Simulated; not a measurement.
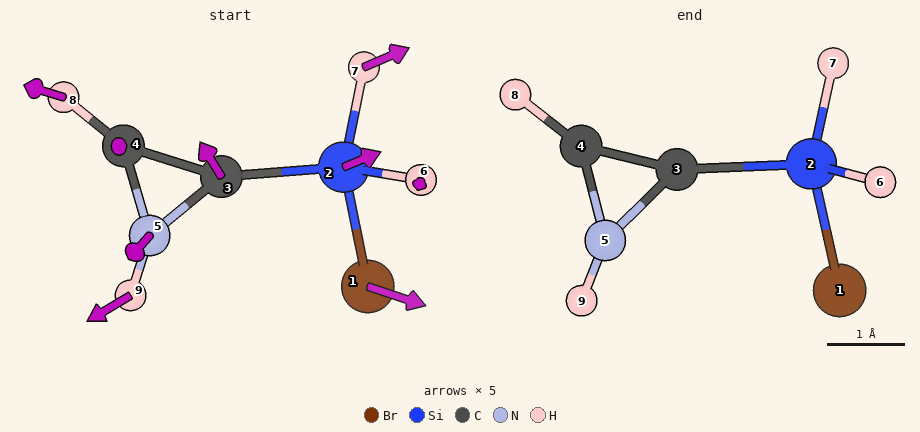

The structure of C$_{2}$H$_{4}$BrNSi (coarse preliminary run) before (left) and after (right) a relaxation, at one scale. The purple arrows give the displacements, magnified 5 times.

A ball-and-stick model, seen at a tilt.

The start comes from a force field.

Level of theory: RKS PBE-D4/def2-SVP.

Input file:
```yaml
crystal:
  periodic: [false, false, false]
  atoms:
    - {symbol: Br, position_ang: [-2.515300, 0.874200, -0.656700]}
    - {symbol: Si, position_ang: [-0.885500, 0.695200, 0.759900]}
    - {symbol: C, position_ang: [0.372600, -0.121600, -0.020400]}
    - {symbol: C, position_ang: [1.241800, -1.136200, -0.239200]}
    - {symbol: N, position_ang: [1.327200, -0.081600, -1.039600]}
    - {symbol: H, position_ang: [-0.505100, 2.072700, 1.226700]}
    - {symbol: H, position_ang: [-1.368100, -0.047200, 1.942100]}
    - {symbol: H, position_ang: [1.504200, -2.138100, -0.082900]}
    - {symbol: H, position_ang: [0.916800, -0.163700, -1.907000]}
basis:
  gaussian: {orbitals: def2-SVP}
hamiltonian: {xc: pbe, dispersion: d4}
relax: {f_tol: 0.03, max_steps: 200}
```

Run as
```bash
dft run in.yaml --threads 4 --pin off --events-out ev --progress --plain --max-ram 10444MiB
```

### Summarise the run.

After 8 accepted moves (9 points after the start) the energy has fallen by 30.9 kcal/mol. The largest force component goes from 5.4 to 0.018 eV/Å. The line search rejected the trial step at point 7 of the run, counted from 0. Br1 moves most after the best rigid fit: 0.17 Å. By element the largest moves are Br 0.17 Å, H 0.16 Å, N 0.16 Å, C 0.13 Å, Si 0.12 Å. Some distances before and after: C3–N5 1.397 → 1.593 Å, Si2–C3 1.691 → 1.830 Å, C4–N5 1.327 → 1.452 Å, Br1–Si2 2.167 → 2.251 Å. Among the angles between lasting bonds that change: C4–N5–H9 116.6° → 107.2°, C3–N5–C4 59.5° → 50.5°, N5–C4–H8 146.5° → 137.7°.

Cost: a run of the calculation behind this (9 atoms in its input) took 15 s of wall time on 4 threads of Arm Neoverse V1. The host was shared, and the program was a development build.
